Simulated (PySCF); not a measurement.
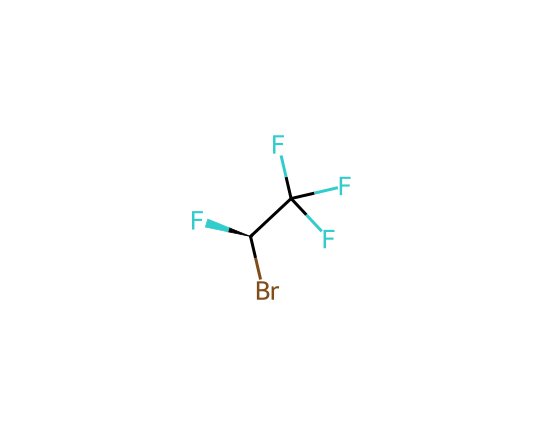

The geometry was computed by an optimisation with GFN2-xTB. No frequency run is at hand to confirm it as a minimum. Level of theory: B3LYP/def2-SVPD, gas phase (PySCF 2.14.0). Excitations: vertical, linear response.

Question: Give the lowest vertical singlet excitation at this level.

Answer: 6.00 eV.

Question: What is the HOMO energy (Kohn–Sham orbital)?

Answer: −8.69 eV.

Question: What is the dipole moment?

Answer: 1.45 D.

Question: What is the mean static polarisability?

Answer: 50.9 bohr³.

The geometry is semi-empirical. Around Br such bond lengths and angles can be off by a tenth of an ångström or more and by several degrees, and values that hang on the shape move with them.

Time and hardware: the TDDFT B3LYP/def2-SVPD run behind this (8 atoms in its input) took 27 s on one thread (processor not recorded).
